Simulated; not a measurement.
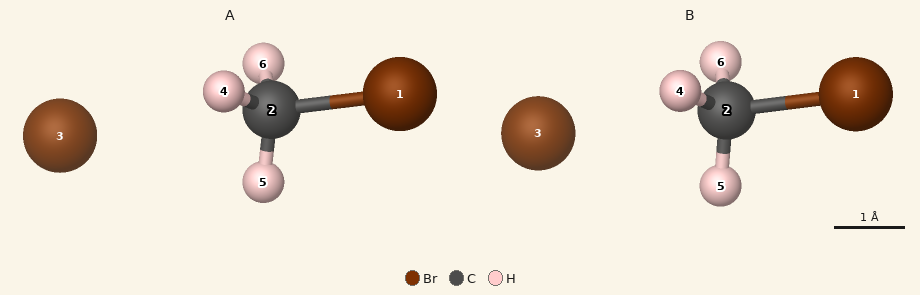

Two geometries of CH3Br2 (charge −1) (started from a transition state, displaced along its imaginary mode), drawn at one scale. One is the start of a relaxation, the other its converged end. The picture is a ball-and-stick view, seen at a tilt.

These are results of an electronic-structure code, RKS PBE0-D4/def2-TZVPD, not measurements. Settings: force threshold 0.005 eV/Å; at most 200 steps.

Which one is relaxed?

Structure A is the relaxed one. Br3 moves most after the best rigid fit: 0.28 Å. By element the largest moves are Br 0.28 Å, C 0.08 Å, H 0.07 Å. Among the contacts that change: C2–Br3 2.899 → 3.258 Å, C2–H5 1.122 → 1.083 Å, C2–H4 1.113 → 1.083 Å, Br1–C2 1.997 → 1.977 Å. Among the angles between lasting bonds that change: Br1–C2–H4 104.6° → 107.7°, H4–C2–H5 113.2° → 111.2°. The energy falls by 0.155 eV in 5 geometry steps. The largest force component goes from 1.3 to 0.0012 eV/Å. The run took 22 s on 4 threads of Arm Neoverse V1, with other jobs on the host.

Limits of the set-up: the start holds two separate molecules, 2.8 Å apart at their closest, whose relative position is a soft coordinate.
